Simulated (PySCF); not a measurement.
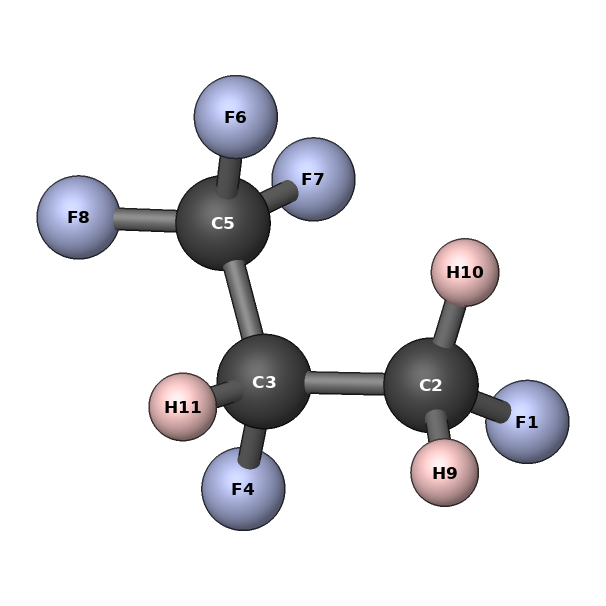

The questions are on isotropic NMR shieldings of the H atoms. Geometry: an image of a reaction path computed with GFN2-xTB, not a minimum. Method: GIAO PBE0/pcSseg-1 NMR shielding, non-relativistic, gas phase (PySCF 2.14.0).

Give the isotropic NMR shieldings of the H atoms atom by atom.

```csv
atom,σ (ppm)
H9,26.60
H10,26.64
H11,26.93
```

Cost: the PBE0/pcSseg-1 NMR shielding run behind this (11 atoms in its input) took 41 s on one thread (processor not recorded).
